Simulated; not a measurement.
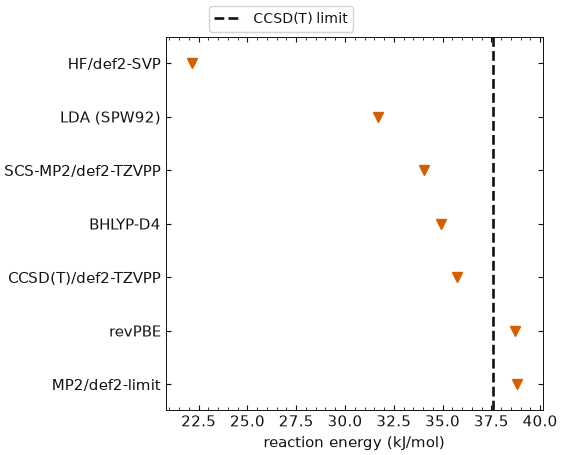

Electronic reaction energy of CH₄AlBrS ([CH3][Al]([SH])[Br]) + C₅H₇N (Cc1ccc[nH]1) → AlH₂SBr ([SH][AlH][Br]) + C₆H₉N (Cc1ccc(C)[nH]1) (SMILES in brackets) at several levels (functionals in def2-TZVPP unless a basis is named), isolated molecules at PBE0-D4 triple-zeta geometries, minima by their frequencies, no zero-point or thermal terms. The line is frozen-core CCSD(T) at the basis limit (MP2 extrapolated from triple and quadruple zeta, plus CCSD(T) less MP2 in a smaller set). No dispersion term is added to revPBE. The distance of HF/def2-SVP, SCS-MP2/def2-TZVPP and CCSD(T)/def2-TZVPP to the limit includes basis error.

Question: What range do the values span, the line included?

Answer: From 22.1 kJ/mol (HF/def2-SVP) to 38.8 kJ/mol (MP2/def2-limit).

Question: Which level comes closest to the line (CCSD(T) limit), and which misses most?

Answer: Closest revPBE (38.7 kJ/mol), against 37.6 kJ/mol; farthest HF/def2-SVP (22.1 kJ/mol).

Known limits of this run: no scalar relativity up to krypton; outer-core shells are correlated without core-valence functions, which makes the correlated values less sure.
